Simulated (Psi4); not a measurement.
**GeNH$_{4}$O: geometry relaxation (part 1 of 2)**

GeNH$_{4}$O, multiplicity 2, computed with PBE0/6-311G**, UKS (Psi4 1.11).

The geometry comes from this level: PBE0-D4/def2-TZVP.

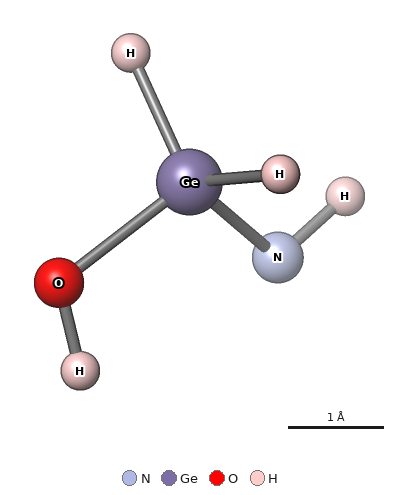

*The input geometry (ball-and-stick view, seen at a tilt). Sticks mark near contacts.*

Bond lengths as drawn: Ge–H 1.54 Å, Ge–N 1.86 Å, Ge–O 1.77 Å, H–N 1.03 Å and H–O 0.96 Å.

**Input file (run.py)**
```python
import numpy as np
from ase.calculators.psi4 import Psi4
from ase.io import read
from ase.optimize import BFGSLineSearch

a = read('geh4no.xyz')
calc = Psi4(atoms=a, method='pbe0', basis='6-311G**', memory='1600MB', num_threads=1, charge=0, multiplicity=2, label='geh4no', reference='uks')
calc.psi4.set_options({'df_basis_scf': 'def2-universal-jkfit'})
a.calc = calc

opt = BFGSLineSearch(a)
done = opt.run(fmax=0.02, steps=60)
print('converged:', done)
for s, p in zip(a.symbols, a.positions):
    print(f'{s:2s} {p[0]:12.6f} {p[1]:12.6f} {p[2]:12.6f}')
```

**File geh4no.xyz**
```
7
GeH4NO
N     -1.180000    -0.629600    -0.704300
Ge     0.091800     0.357900     0.227300
O      1.488100    -0.708500     0.454200
H     -2.073700    -0.127300    -0.724700
H      0.468500     1.575300    -0.644200
H     -0.348300     0.758200     1.642900
H      1.614800    -1.294000    -0.296700
```

Machine: 1 thread of Intel Xeon (Sapphire Rapids), 32 GiB of memory available, shared host.

Launch command:
```bash
python run.py
```

**The program's output**
```
gradient() will perform analytic gradient computation.

   => Loading Basis Set <=

    Name: 6-311G**
    Role: ORBITAL
    Keyword: BASIS

         ---------------------------------------------------------
                                   SCF
                              UKS Reference
                        1 Threads,   1525 MiB Core
         ---------------------------------------------------------

  ==> Geometry <==

    Molecular point group: c1
    Full point group: C1

    Geometry (in Angstrom), charge = 0, multiplicity = 2:

       Center              X                  Y                   Z               Mass
    ------------   -----------------  -----------------  -----------------  -----------------
         N           -1.306894021319    -0.696155980396    -0.841295042142    14.003074004430
         GE          -0.036199482634     0.291129332098     0.096040814655    73.921177761000
         O            1.364911471084    -0.777195333341     0.326189436523    15.994914619570
         H           -2.199503247746    -0.188953769499    -0.847525826185     1.007825032230
         H            0.332970713188     1.511778473318    -0.770333395383     1.007825032230
         H           -0.471520370617     0.693889255643     1.509384313243     1.007825032230
         H            1.489492561064    -1.362956034140    -0.423468204376     1.007825032230

  Running in c1 symmetry.

  Rotational constants: A =      0.49695  B =      0.22669  C =      0.16651 [cm^-1]
  Rotational constants: A =  14898.25760  B =   6795.96993  C =   4991.93706 [MHz]
  Nuclear repulsion =  203.664453762546515

  Charge       = 0
  Multiplicity = 2
  Electrons    = 51
  Nalpha       = 26
  Nbeta        = 25

  ==> Algorithm <==

  SCF Algorithm Type is DF.
  DIIS enabled.
  MOM disabled.
  Fractional occupation disabled.
  Guess Type is SAD.
  Energy threshold   = 1.00e-08
  Density threshold  = 1.00e-08
  Integral threshold = 1.00e-12

  ==> Primary Basis <==

  Basis Set: 6-311G**
    Blend: 6-311G**
    Number of shells: 50
    Number of basis functions: 104
    Number of Cartesian functions: 109
    Spherical Harmonics?: true
    Max angular momentum: 2

  ==> DFT Potential <==

   => LibXC <=

    Version 7.1.2

   => Composite Functional: PBE0 <=

    PBE0 Hyb-GGA Exchange-Correlation Functional

    Deriv               =              1
    GGA                 =           TRUE
    Meta                =          FALSE

    Exchange Hybrid     =           TRUE
    MP2 Hybrid          =          FALSE

   => Exchange Functionals <=

    0.7500   Perdew, Burke & Ernzerhof

   => Exact (HF) Exchange <=

    0.2500               HF

   => Correlation Functionals <=

    1.0000   Perdew, Burke & Ernzerhof

   => LibXC Density Thresholds  <==

    XC_HYB_GGA_XC_PBEH:  1.00E-15

   => Molecular Quadrature <=

    Radial Scheme          =       TREUTLER
    Pruning Scheme         =           NONE
    Nuclear Scheme         =       TREUTLER

    Blocking Scheme        =         OCTREE
    BS radius alpha        =              1
    Pruning alpha          =              1
    Radial Points          =             75
    Spherical Points       =            302
    Total Points           =         152850
    Total Blocks           =           1194
    Max Points             =            256
    Max Functions          =            104
    Weights Tolerance      =       1.00E-15

   => Loading Basis Set <=

    Name: DEF2-UNIVERSAL-JKFIT
    Role: JKFIT
    Keyword: DF_BASIS_SCF

  ==> Integral Setup <==

  DFHelper Memory: AOs need 0.044 GiB; user supplied 0.793 GiB.
  SCF_SUBTYPE=INCORE selected. In-core MEM_DF algorithm will be used.
  Using in-core AOs.

  ==> MemDFJK: Density-Fitted J/K Matrices <==

    J tasked:                   Yes
    K tasked:                   Yes
    wK tasked:                   No
    Memory [MiB]:               811
    Algorithm:                 Core
    Schwarz Cutoff:           1E-12
    Mask sparsity (%):       1.6642
    Fitting Condition:        1E-10

   => Auxiliary Basis Set <=

  Basis Set: DEF2-UNIVERSAL-JKFIT
    Blend: DEF2-UNIVERSAL-JKFIT
    Number of shells: 134
    Number of basis functions: 492
    Number of Cartesian functions: 637
    Spherical Harmonics?: true
    Max angular momentum: 5

  Cached 100.0% of DFT collocation blocks in 0.325 [GiB].

  Minimum eigenvalue in the overlap matrix is 7.7939427996E-03.
  Reciprocal condition number of the overlap matrix is 1.6254589273E-03.
    Using symmetric orthogonalization.

  ==> Pre-Iterations <==

  SCF Guess: Superposition of Atomic Densities via on-the-fly atomic UHF (no occupation information).

   -------------------------
    Irrep   Nso     Nmo
   -------------------------
     A        104     104
   -------------------------
    Total     104     104
   -------------------------

  ==> Iterations <==

                           Total Energy        Delta E     RMS |[F,P]|

   @DF-UKS iter SAD: -2205.25364309375573   -2.20525e+03   0.00000e+00
   @DF-UKS iter   1: -2207.24225623359371   -1.98861e+00   3.20487e-02 ADIIS/DIIS
   @DF-UKS iter   2: -2202.59775969273187    4.64450e+00   6.75344e-02 ADIIS/DIIS
   @DF-UKS iter   3: -2208.81369792666555   -6.21594e+00   8.39072e-03 ADIIS/DIIS
   @DF-UKS iter   4: -2208.90050808682918   -8.68102e-02   2.27593e-03 ADIIS/DIIS
   @DF-UKS iter   5: -2208.92195529287756   -2.14472e-02   5.20878e-04 ADIIS/DIIS
   @DF-UKS iter   6: -2208.92279348084094   -8.38188e-04   1.56392e-04 ADIIS/DIIS
   @DF-UKS iter   7: -2208.92290250519682   -1.09024e-04   3.17487e-05 DIIS
   @DF-UKS iter   8: -2208.92290868084638   -6.17565e-06   6.41210e-06 DIIS
   @DF-UKS iter   9: -2208.92290952692520   -8.46079e-07   3.06474e-06 DIIS
   @DF-UKS iter  10: -2208.92290978550773   -2.58583e-07   1.31604e-06 DIIS
   @DF-UKS iter  11: -2208.92290988715149   -1.01644e-07   7.10482e-07 DIIS
   @DF-UKS iter  12: -2208.92290992783956   -4.06881e-08   3.50273e-07 DIIS
   @DF-UKS iter  13: -2208.92290993969618   -1.18566e-08   7.83669e-08 DIIS
   @DF-UKS iter  14: -2208.92290993997267   -2.76486e-10   2.06500e-08 DIIS
   @DF-UKS iter  15: -2208.92290993997995   -7.27596e-12   4.33883e-09 DIIS
  Energy and wave function converged.

  ==> Post-Iterations <==

   Electrons on quadrature grid:
      Nalpha   =   25.9999959005 ; deviation = -4.099e-06
      Nbeta    =   24.9999942761 ; deviation = -5.724e-06
      Ntotal   =   50.9999901766 ; deviation = -9.823e-06

   @Spin Contamination Metric:   3.997888968E-03
   @S^2 Expected:                7.500000000E-01
   @S^2 Observed:                7.539978890E-01
   @S   Expected:                5.000000000E-01
   @S   Observed:                5.000000000E-01

    Orbital Energies [Eh]
    ---------------------

    Alpha Occupied:

       1A   -399.104046     2A    -49.929786     3A    -44.411589
       4A    -44.411468     5A    -44.411264     6A    -19.190502
       7A    -14.408871     8A     -6.305026     9A     -4.461392
      10A     -4.460710    11A     -4.459537    12A     -1.260489
      13A     -1.255888    14A     -1.253975    15A     -1.251927
      16A     -1.251627    17A     -1.007024    18A     -0.862447
      19A     -0.580378    20A     -0.481856    21A     -0.438044
      22A     -0.400070    23A     -0.359933    24A     -0.331244
      25A     -0.317262    26A     -0.306479

    Alpha Virtual:

      27A      0.016130    28A      0.028965    29A      0.053401
      30A      0.083601    31A      0.106022    32A      0.116331
      33A      0.131953    34A      0.195201    35A      0.224216
      36A      0.277918    37A      0.335688    38A      0.359652
      39A      0.369494    40A      0.389010    41A      0.456206
      42A      0.485765    43A      0.610436    44A      0.635834
      45A      0.655914    46A      0.672997    47A      0.740731
      48A      0.755036    49A      0.832315    50A      0.862239
      51A      0.886106    52A      0.905954    53A      0.931052
      54A      0.974360    55A      1.024379    56A      1.267452
      57A      1.353026    58A      1.364668    59A      1.375446
      60A      1.425796    61A      1.514111    62A      1.539062
      63A      1.615918    64A      1.704301    65A      1.757152
      66A      1.808741    67A      1.845758    68A      2.005818
      69A      2.063150    70A      2.131903    71A      2.273577
      72A      2.310457    73A      2.319119    74A      2.345448
      75A      2.392182    76A      2.434854    77A      2.477897
      78A      2.516779    79A      2.618275    80A      2.717555
      81A      2.824052    82A      2.944853    83A      2.969479
      84A      3.102912    85A      3.157616    86A      3.224631
      87A      3.680749    88A      3.753364    89A      3.800532
      90A      4.312742    91A      4.532249    92A      4.588162
      93A      4.716471    94A      4.879400    95A      5.077885
      96A      5.526334    97A      5.756973    98A     35.479694
      99A     44.174374   100A     50.010843   101A    224.705020
     102A    224.724571   103A    224.729445   104A    844.167709

    Beta Occupied:

       1A   -399.104164     2A    -49.929618     3A    -44.411500
       4A    -44.411401     5A    -44.411129     6A    -19.190651
       7A    -14.388790     8A     -6.304946     9A     -4.461448
      10A     -4.460595    11A     -4.459320    12A     -1.260447
      13A     -1.255841    14A     -1.253397    15A     -1.251908
      16A     -1.251301    17A     -1.007143    18A     -0.805160
      19A     -0.576962    20A     -0.477040    21A     -0.424990
      22A     -0.386490    23A     -0.354926    24A     -0.313909
      25A     -0.293108

    Beta Virtual:

      26A     -0.113625    27A      0.017106    28A      0.037230
      29A      0.056274    30A      0.086168    31A      0.111823
      32A      0.129474    33A      0.134483    34A      0.201039
      35A      0.223922    36A      0.282463    37A      0.339212
      38A      0.364745    39A      0.375763    40A      0.392388
      41A      0.460747    42A      0.491408    43A      0.621712
      44A      0.644975    45A      0.668804    46A      0.730331
      47A      0.749205    48A      0.764149    49A      0.833153
      50A      0.864372    51A      0.888660    52A      0.909238
      53A      0.935759    54A      0.977389    55A      1.054924
      56A      1.288265    57A      1.354817    58A      1.369265
      59A      1.381437    60A      1.432448    61A      1.518381
      62A      1.545467    63A      1.621660    64A      1.706717
      65A      1.761499    66A      1.812710    67A      1.859975
      68A      2.007459    69A      2.122166    70A      2.178277
      71A      2.278398    72A      2.327658    73A      2.347348
      74A      2.356424    75A      2.415853    76A      2.436459
      77A      2.482845    78A      2.526541    79A      2.619652
      80A      2.730009    81A      2.826604    82A      2.947940
      83A      2.984830    84A      3.102753    85A      3.157601
      86A      3.224510    87A      3.764418    88A      3.774756
      89A      3.810322    90A      4.331570    91A      4.532481
      92A      4.588110    93A      4.719781    94A      4.879270
      95A      5.077557    96A      5.526246    97A      5.757089
      98A     35.498731    99A     44.174472   100A     50.010718
     101A    224.704961   102A    224.724522   103A    224.729360
     104A    844.167626

    Final Occupation by Irrep:
              A
    DOCC [    25 ]
    SOCC [     1 ]
    NA   [    26 ]
    NB   [    25 ]

  @DF-UKS Final Energy: -2208.92290993997995

   => Energetics <=

    Nuclear Repulsion Energy =            203.6644537625465148
    One-Electron Energy =               -3481.1319777833614353
    Two-Electron Energy =                1140.7908458089273154
    DFT Exchange-Correlation Energy =     -72.2462317280925248
    Empirical Dispersion Energy =           0.0000000000000000
    VV10 Nonlocal Energy =                  0.0000000000000000
    Total Energy =                      -2208.9229099399799452

  UHF NO Occupations:
  HONO-2 :   24  A 1.9995887
  HONO-1 :   25  A 1.9989199
  HONO-0 :   26  A 1.0000000
  LUNO+0 :   27  A 0.0010801
  LUNO+1 :   28  A 0.0004113
  LUNO+2 :   29  A 0.0002555
  LUNO+3 :   30  A 0.0002272

Computation Completed

Properties will be evaluated at   0.000000,   0.000000,   0.000000 [a0]

Properties computed using the SCF density matrix

 Multipole Moments:
```

The Psi4 run behind this (7 atoms in its input) took 3.4 min on one thread of Intel Xeon Platinum 8488C (Sapphire Rapids). The machine was shared with other jobs, which can slow a run.
